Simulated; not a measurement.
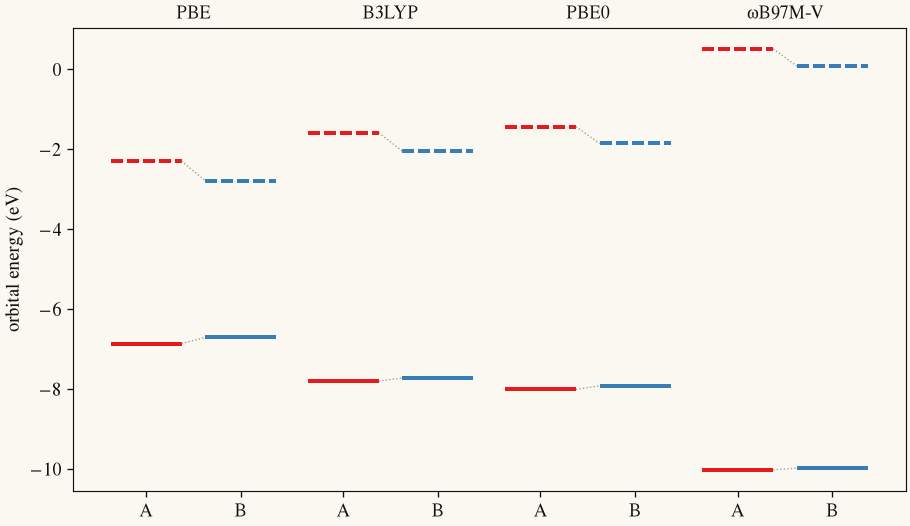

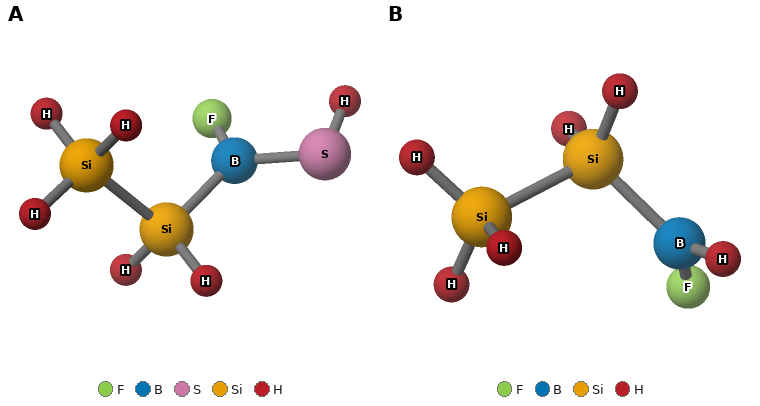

One change: A, BSi₂H₆SF (SMILES FB(S)[SiH2][SiH3]), becomes B, BSi₂H₆F (SMILES FB[SiH2][SiH3]). SH on B is replaced by H. HOMO (solid) and LUMO (dashed) computed in def2-TZVPP at PBE0-D4/def2-TZVP geometries, both minima by their frequencies, gas phase. Empty levels above zero depend strongly on the basis.

> What does the change do to HOMO and LUMO?

PBE: the HOMO rises by 0.16 eV, the LUMO falls by 0.49 eV, and the separation goes from 4.57 to 3.92 eV. B3LYP: the HOMO rises by 0.08 eV, the LUMO falls by 0.46 eV, and the separation goes from 6.21 to 5.68 eV. PBE0: the HOMO rises by 0.09 eV, the LUMO falls by 0.42 eV, and the separation goes from 6.58 to 6.07 eV. ωB97M-V: the HOMO rises by 0.05 eV, the LUMO falls by 0.43 eV, and the separation goes from 10.54 to 10.06 eV.

> Do the functionals agree on the effect?

They agree on the direction for both levels; the HOMO shift lies between 0.05 and 0.16 eV and the LUMO shift between −0.49 and −0.42 eV, while the separations themselves differ by up to 6.1 eV between functionals.

Known limits of this run: one conformer of each flexible molecule.
